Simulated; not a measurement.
## How the conductance of Cu/BN/Ni changes with thickness

Wanted: T(E), the conductance and its decay constant for Cu/BN/Ni. The lower electrode is Cu fcc(111), the upper one Ni fcc(111); the barrier is BN wurtzite(0001) (whole bilayers). In the first transport cell, after relaxation, the nearest pair of electrode and barrier is Cu–N at 2.00 Å, along the normal, at the lower face and Ni–N at 2.24 Å, along the normal, at the upper one. All share a net of side 2.567 Å, which strains the lower electrode by +0.0 %, the upper one by +3.1 % and the barrier by +0.3 %, against typed lattice constants near PBE's. The first steps treat the bulk electrodes alone.

Calculated with an electronic-structure code; PBE DFT, plane waves, PAW files, in the first sound run; inputs show where later runs differ.

**1. The structure**

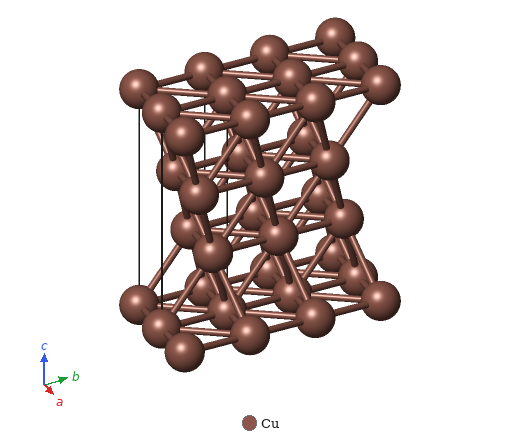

The cell as given, slightly off an axis (copper brown). 2×3×1 cells are drawn. Some periodic images of atoms are drawn too.

**2. The strained electrode, electrode Cu fcc(111), spin none**

The electrode is held to the junction's net and relaxed along the normal; its spacing is used for the ideal lead layers.

input.yaml reads:

```yaml
crystal:
  lattice:
    - [2.567, 0.0, 0.0]
    - [-1.2835, 2.2230872115, 0.0]
    - [0.0, 0.0, 6.2869974147]
  atoms:
    - { symbol: Cu, position: [0.0, 0.0, 0.0] }
    - { symbol: Cu, position: [0.3333333333, 0.6666666667, 0.3333333333] }
    - { symbol: Cu, position: [0.6666666667, 0.3333333333, 0.6666666667] }
kpoints:
  mp_grid: { grid: [18, 18, 5] }
scf:
  occupations: { method: fermi_dirac, width: 0.1 }
  max_iter: 150
hamiltonian:
  xc: pbe
relax:
  f_tol: 0.01
  max_steps: 40
  cell: { fix: [a, b, angles] }
```

Command:

```console
> dft run input.yaml --threads 4 --pin off --max-ram 12288MiB --backend cpu --events-out ev --progress --plain --runs-dir out
```

Numbers of over 12 decimals in the logs are rounded to 6 here.

The log of the run:

```text
Engine: dft, aarch64-unknown-linux-gnu
Pseudopotentials: kind: paw
Pseudopotential: Cu, paw, valence charge 19, recommended cutoff 420 eV (normal), Cu.paw
Functional definition: PBE
  parameter kappa = 0.804
  parameter beta = 0.066725
  exchange = pbe_x(kappa = kappa, mu = beta*pi^2/3)
  correlation = pbe_c(beta = beta)
Crystal: 3 atoms, lattice volume = 35.878 Å³
Basis set: ecut = 420 eV, 723 PW (Γ), exchange–correlation on 36×36×90 points (8 copies of the dense FFT grid, shifted against one another)
Bands: 35, of which v1, the nominal top of the filled ones, is band 29 counted from 1 (28 counted from 0)
Symmetry: 36 space group operations
Space group: R-3m (ITA 166), of the structure as read, at distance tolerance 3.3e-5 Å
k-points: 165 of 1620
Non-local potential: Cu, projectors of the file, l = 0: 3, l = 1: 2, l = 2: 3, l = 3: 1
PAW form: soft (Blöchl's): semilocal exchange-correlation on the pseudo side does not see the compensation charge
PAW one-centre angular grid: Cu, 590 points (default); XC on 64 Gauss nodes
Initial density: superposition of atomic densities (neutral atoms: chi_scale 0, normalization atom), corrected by the library's trained network
Initial wavefunctions: pseudopotential atomic-orbital guess
Functional: x = pbe(κ = 0.804, μ = 0.219515), c = pbe(β = 0.066725)
SCF iter   1: F=—  HF=-19875.537766 eV  |F-HF|=—  |Δ(HF+E_count)|=         —  Δρ=7.40e-4  dr2=5.03e-5  ethr=1.77e-3  ⟨swp⟩=5.1  Hψ=18777  notcnv=0  defer=60
preconditioner: auto → Kerker (q_TF=auto, 2.947 Å⁻¹)  [metal: Δε(μ)=0.026 eV  Ē_g=11.183 eV  σ=0.100 eV  W_gap=0.06  n_scr=10 (ndim 8)  ℏωp=35.6 eV  f_vac=0.000  D(μ)=0.91/eV (n_scr^D=4)]
SCF iter   2: F=—  HF=-19875.538172 eV  |F-HF|=—  |Δ(HF+E_count)|=   4.05e-4  Δρ=4.70e-4  dr2=2.92e-5  ethr=8.82e-8  ⟨swp⟩=3.1  Hψ=15104  notcnv=0  defer=62
SCF iter   3: F=—  HF=-19875.538219 eV  |F-HF|=—  |Δ(HF+E_count)|=   4.76e-5  Δρ=1.78e-4  dr2=3.69e-6  ethr=5.11e-8  ⟨swp⟩=2.0  Hψ=8313  notcnv=0  defer=62
SCF iter   4: F=—  HF=-19875.538221 eV  |F-HF|=—  |Δ(HF+E_count)|=   1.35e-6  Δρ=4.95e-5  dr2=5.03e-7  ethr=6.47e-9  ⟨swp⟩=2.1  Hψ=8509  notcnv=0  defer=62
iter 5 did not close the SCF: its close was put off for the readings that it lacked (scf_convergence_deferred on its scf_iter line)
SCF iter   5: F=-19875.538221 eV  HF=-19875.538221 eV  |F-HF|=8.15e-10  |Δ(HF+E_count)|=   2.88e-7  Δρ=1.40e-5  dr2=4.79e-8  ethr=8.83e-10  ⟨swp⟩=2.0  Hψ=8146  notcnv=0  defer=62
SCF iter   6: F=-19875.538221 eV  HF=-19875.538221 eV  |F-HF|=1.27e-10  |Δ(HF+E_count)|=   1.95e-8  Δρ=3.15e-6  dr2=2.46e-9  ethr=8.40e-11  ⟨swp⟩=2.3  Hψ=17912  notcnv=0
SCF 1 converged in 6 iterations: F = -19875.538221 eV  dr2 = 2.46e-9
  greatest PAW one-centre occupation: 1.000 electrons in one spin orbital (limit 2), on the Cu atom at site 2 (counted from 0), in its partial waves of l = 0
relax step   1: F+E_penalty+E_count = -19875.53822092 eV  Δ(F+E_penalty+E_count) = +0.000e0 eV  max|allowed force component| = 3.010e-27 eV/Å  Δτ_max = 0.0000 Å  P = -0.003 GPa  Ω = 35.878 Å³  fix = [a, b, alpha, beta, gamma]  reactions: a +0.056, b +0.056 GPa  (6 SCF iters, dr2 threshold 1.00e-7 eV, accepted)
Crystal: 3 atoms, lattice volume = 35.870 Å³
Initial density: handed on by an earlier stage of this run
Initial wavefunctions: those handed on with the density
iter 1 solved again at ethr=2.47e-9 eV; its pass at ethr=3.10e-3 eV (dr2=1.41e-6 eV) is discarded
SCF iter   1: F=—  HF=-19875.538223 eV  |F-HF|=—  |Δ(HF+E_count)|=         —  Δρ=8.13e-5  dr2=1.48e-6  ethr=2.47e-9  ⟨swp⟩=2.1  Hψ=23911  notcnv=0
preconditioner: auto → Kerker (q_TF=auto, 2.947 Å⁻¹)  [metal: Δε(μ)=0.027 eV  Ē_g=11.183 eV  σ=0.100 eV  W_gap=0.07  n_scr=10 (ndim 8)  ℏωp=35.6 eV  f_vac=0.000  D(μ)=0.91/eV (n_scr^D=4)]
SCF iter   2: F=—  HF=-19875.538231 eV  |F-HF|=—  |Δ(HF+E_count)|=   8.03e-6  Δρ=1.92e-5  dr2=1.05e-7  ethr=2.47e-9  ⟨swp⟩=2.2  Hψ=7637  notcnv=0
SCF iter   3: F=—  HF=-19875.538231 eV  |F-HF|=—  |Δ(HF+E_count)|=   4.83e-8  Δρ=1.36e-5  dr2=5.30e-8  ethr=1.84e-10  ⟨swp⟩=2.3  Hψ=8716  notcnv=0
iter 4 did not close the SCF: its close was put off for the readings that it lacked (scf_convergence_deferred on its scf_iter line)
SCF iter   4: F=-19875.538231 eV  HF=-19875.538231 eV  |F-HF|=1.77e-9  |Δ(HF+E_count)|=   7.61e-9  Δρ=2.83e-6  dr2=1.16e-9  ethr=9.30e-11  ⟨swp⟩=2.1  Hψ=7445  notcnv=0
iter 5 did not close the SCF: its close was put off for the readings that it lacked (scf_convergence_deferred on its scf_iter line)
SCF iter   5: F=-19875.538231 eV  HF=-19875.538231 eV  |F-HF|=7.28e-12  |Δ(HF+E_count)|=   2.79e-9  Δρ=5.33e-7  dr2=7.20e-11  ethr=2.04e-12  ⟨swp⟩=2.0  Hψ=10513  notcnv=0
SCF iter   6: F=-19875.538231 eV  HF=-19875.538231 eV  |F-HF|=3.64e-12  |Δ(HF+E_count)|=  2.55e-11  Δρ=1.23e-7  dr2=3.95e-12  ethr=1.00e-12  ⟨swp⟩=1.8  Hψ=13320  notcnv=0
SCF 2 converged in 6 iterations: F = -19875.538231 eV  dr2 = 3.95e-12
relax step   2: F+E_penalty+E_count = -19875.53823106 eV  Δ(F+E_penalty+E_count) = -1.014e-5 eV  max|allowed force component| = 1.007e-27 eV/Å  Δτ_max = 0.0000 Å  P = +0.026 GPa  Ω = 35.870 Å³  energy of the carried Pulay correction = +5.671e-6 eV  fix = [a, b, alpha, beta, gamma]  reactions: a +0.074, b +0.074 GPa  (6 SCF iters, dr2 threshold 3.66e-8 eV, accepted)
Crystal: 3 atoms, lattice volume = 35.860 Å³
iter 1 solved again at ethr=4.58e-9 eV; its pass at ethr=3.10e-3 eV (dr2=2.61e-6 eV) is discarded
SCF iter   1: F=—  HF=-19875.538233 eV  |F-HF|=—  |Δ(HF+E_count)|=         —  Δρ=1.10e-4  dr2=2.74e-6  ethr=4.58e-9  ⟨swp⟩=2.1  Hψ=23613  notcnv=0
preconditioner: auto → Kerker (q_TF=auto, 2.947 Å⁻¹)  [metal: Δε(μ)=0.029 eV  Ē_g=11.185 eV  σ=0.100 eV  W_gap=0.07  n_scr=10 (ndim 8)  ℏωp=35.6 eV  f_vac=0.000  D(μ)=0.91/eV (n_scr^D=4)]
SCF iter   2: F=—  HF=-19875.538241 eV  |F-HF|=—  |Δ(HF+E_count)|=   7.87e-6  Δρ=2.53e-5  dr2=1.88e-7  ethr=4.58e-9  ⟨swp⟩=2.2  Hψ=7833  notcnv=0
SCF iter   3: F=—  HF=-19875.538241 eV  |F-HF|=—  |Δ(HF+E_count)|=   8.35e-8  Δρ=1.80e-5  dr2=9.72e-8  ethr=3.30e-10  ⟨swp⟩=2.3  Hψ=8907  notcnv=0
iter 4 did not close the SCF: its close was put off for the readings that it lacked (scf_convergence_deferred on its scf_iter line)
SCF iter   4: F=-19875.538241 eV  HF=-19875.538241 eV  |F-HF|=2.99e-9  |Δ(HF+E_count)|=   1.49e-8  Δρ=3.98e-6  dr2=2.50e-9  ethr=1.70e-10  ⟨swp⟩=2.1  Hψ=7446  notcnv=0
iter 5 did not close the SCF: its close was put off for the readings that it lacked (scf_convergence_deferred on its scf_iter line)
SCF iter   5: F=-19875.538241 eV  HF=-19875.538241 eV  |F-HF|=1.46e-11  |Δ(HF+E_count)|=   4.65e-9  Δρ=8.49e-7  dr2=2.02e-10  ethr=4.39e-12  ⟨swp⟩=2.0  Hψ=10501  notcnv=0
SCF iter   6: F=-19875.538241 eV  HF=-19875.538241 eV  |F-HF|=3.64e-12  |Δ(HF+E_count)|=  4.73e-11  Δρ=2.03e-7  dr2=1.15e-11  ethr=1.00e-12  ⟨swp⟩=2.0  Hψ=15112  notcnv=0
SCF 3 converged in 6 iterations: F = -19875.538241 eV  dr2 = 1.15e-11
relax step   3: F+E_penalty+E_count = -19875.53824110 eV  Δ(F+E_penalty+E_count) = -1.004e-5 eV  max|allowed force component| = 8.975e-29 eV/Å  Δτ_max = 0.0000 Å  P = +0.066 GPa  Ω = 35.860 Å³  energy of the carried Pulay correction = +1.346e-5 eV  fix = [a, b, alpha, beta, gamma]  reactions: a +0.099, b +0.099 GPa  (6 SCF iters, dr2 threshold 1.23e-8 eV, accepted)
Initial wavefunctions: pseudopotential atomic-orbital guess (no wavefunctions were taken with the density)
iter 1 solved again at ethr=6.52e-10 eV; its pass at ethr=3.10e-3 eV (dr2=3.71e-7 eV) is discarded
SCF iter   1: F=—  HF=-19875.538219 eV  |F-HF|=—  |Δ(HF+E_count)|=         —  Δρ=1.58e-6  dr2=1.31e-10  ethr=6.52e-10  ⟨swp⟩=4.2  Hψ=39779  notcnv=0
preconditioner: auto → Kerker (q_TF=auto, 2.947 Å⁻¹)  [metal: Δε(μ)=0.028 eV  Ē_g=11.186 eV  σ=0.100 eV  W_gap=0.07  n_scr=10 (ndim 8)  ℏωp=35.6 eV  f_vac=0.000  D(μ)=0.91/eV (n_scr^D=4)]
SCF iter   2: F=—  HF=-19875.538227 eV  |F-HF|=—  |Δ(HF+E_count)|=   8.22e-6  Δρ=1.49e-6  dr2=4.68e-10  ethr=1.00e-12  ⟨swp⟩=2.1  Hψ=10686  notcnv=0
SCF iter   3: F=—  HF=-19875.538227 eV  |F-HF|=—  |Δ(HF+E_count)|=  1.09e-11  Δρ=5.49e-7  dr2=6.18e-11  ethr=1.00e-12  ⟨swp⟩=1.0  Hψ=5775  notcnv=0
iter 4 did not close the SCF: its close was put off for the readings that it lacked (scf_convergence_deferred on its scf_iter line)
SCF iter   4: F=-19875.538227 eV  HF=-19875.538227 eV  |F-HF|=7.28e-12  |Δ(HF+E_count)|=  1.82e-11  Δρ=1.61e-7  dr2=5.41e-12  ethr=1.00e-12  ⟨swp⟩=1.0  Hψ=5775  notcnv=0
iter 5 did not close the SCF: its close was put off for the readings that it lacked (scf_convergence_deferred on its scf_iter line)
SCF iter   5: F=-19875.538227 eV  HF=-19875.538227 eV  |F-HF|=3.64e-12  |Δ(HF+E_count)|=    0.00e0  Δρ=4.92e-8  dr2=5.90e-13  ethr=1.00e-12  ⟨swp⟩=1.0  Hψ=5775  notcnv=0
iter 6 did not close the SCF: its close was put off for the readings that it lacked (scf_convergence_deferred on its scf_iter line)
SCF iter   6: F=-19875.538227 eV  HF=-19875.538227 eV  |F-HF|=7.28e-12  |Δ(HF+E_count)|=  3.64e-12  Δρ=1.15e-8  dr2=3.75e-14  ethr=1.00e-12  ⟨swp⟩=1.0  Hψ=5775  notcnv=0
iter 7 did not close the SCF: its close was put off for the readings that it lacked (scf_convergence_deferred on its scf_iter line)
SCF iter   7: F=-19875.538227 eV  HF=-19875.538227 eV  |F-HF|=3.64e-12  |Δ(HF+E_count)|=  3.64e-12  Δρ=1.42e-9  dr2=4.97e-16  ethr=1.00e-12  ⟨swp⟩=1.0  Hψ=5775  notcnv=0
SCF iter   8: F=-19875.538227 eV  HF=-19875.538227 eV  |F-HF|=3.64e-12  |Δ(HF+E_count)|=  3.64e-12  Δρ=4.09e-10  dr2=2.20e-17  ethr=1.00e-12  ⟨swp⟩=2.1  Hψ=15113  notcnv=0
SCF 4 converged in 8 iterations: F = -19875.538227 eV  dr2 = 2.20e-17
relax step   4: F+E_penalty+E_count = -19875.53822726 eV  Δ(F+E_penalty+E_count) = +1.384e-5 eV  max|allowed force component| = 4.926e-29 eV/Å  Δτ_max = 0.0000 Å  P = +0.067 GPa  Ω = 35.860 Å³  fix = [a, b, alpha, beta, gamma]  reactions: a +0.100, b +0.100 GPa  stress off target by 1.08e-3 GPa on what of the cell is left free  SCF on the basis re-selected at this cell (its energy is not comparable with the rows above)  (8 SCF iters)
basis re-selected at this cell: Δ(F+E_penalty+E_count) = +1.384e-5 eV, ΔP = +0.001 GPa vs the last step (what re-selecting the basis moved, of the pressure what is left beyond the Pulay correction that the steps carried, after the strain that the cell walked since its last selection, with what the two solves' SCF thresholds leave and, on support functions, any second-order correction that the steps lacked; it is no m [...]
SCF converged after 8 iterations
Free energy (F): -19875.538227 eV
Harris-Foulkes:  -19875.538227 eV  (|F-HF|=3.64e-12)
Internal energy: -19875.508208 eV  (E = F + TS)
E sigma→0 (E₀):  -19875.523218 eV
Entropy (-TS):   -0.030019 eV (-10.006 meV/atom)
Fermi energy:    16.528495 eV
--- Per-component energies (eV) ---
  E_band       = -1090.869654
  E_kinetic    = 899.393562
  E_local      = -12217.355679  (includes V_loc(G=0)·N_el)
  E_nonlocal   = 1169.646173
  E_hartree    = 5379.884713
  E_xc         = -268.458861
  E_vxc        = -346.425681  (∫ρ·V_xc dr)
  E_paw        = -4988.833286  (= ΣΔE_a)
  E_vpaw       = -1355.898184  (= ΣTr[D̂ρ^β])
  E_aug_tail   = 0.000731  (compensation charges beyond the density's cutoff)
  E_ewald      = -9849.785562
  E_smearing   = -0.030019  (= −TS)
  E_closure    = -0.000000  (closes the sum)
  Σ components = -19875.538227   (vs F -19875.538227, Δ=0.00e0)
--- Forces (eV/Å), atoms counted from 1 ---
  atom   1  Cu     0.00000000    -0.00000000     0.00000000
  atom   2  Cu     0.00000000    -0.00000000     0.00000000
  atom   3  Cu    -0.00000000    -0.00000000     0.00000000
  max |Σ_I F_I| component: 5.60e-29 eV/Å
--- Stress (GPa, compression-positive) ---
        0.099756       0.000000       0.000000
       -0.000000       0.099756      -0.000000
        0.000000      -0.000000       0.001082
  P = ⅓ Tr σ = 0.0669 GPa (0.669 kbar)
--- Relaxed structure (3 steps of the walk, 3 accepted, 1 SCFs on fresh bases) ---
  F+E_penalty+E_count = -19875.53822726 eV   max|allowed force component| = 4.926e-29 eV/Å   (the final SCF, on the basis selected at the relaxed cell)
  cell:  # Å, volume = 35.8600 Å³
    - [2.567000, 0, 0]
    - [-1.283500, 2.223087, 0]
    - [0, 0, 6.283883]
  atoms:
    - { symbol: Cu, position: [0, 0, 0] }
    - { symbol: Cu, position: [0.333333, 0.666667, 0.333333] }
    - { symbol: Cu, position: [0.666667, 0.333333, 0.666667] }
```

Elapsed: 7.3 s, on 4 threads of Arm Neoverse V2, shared host; peak memory 0.46 GiB.

Little changed from the start: no atom moved by 0.005 Å and no cell edge by 0.1 %.

This step gave:

```yaml
free_energy: -19875.5382 eV
fermi_energy: 16.53 eV
pressure: 0.06686 GPa
```

(Continued in part 2 of 7.)

[Logs are printed without paths, hosts, clocks, repeated set-up lines and the standing remarks that a program may print on its own settings, such as how far it seeks lower states.]

[Hosts, paths, dates, database ids (printed as entryN), source tags and the programs' standing remarks are cut or masked in the printed files.]
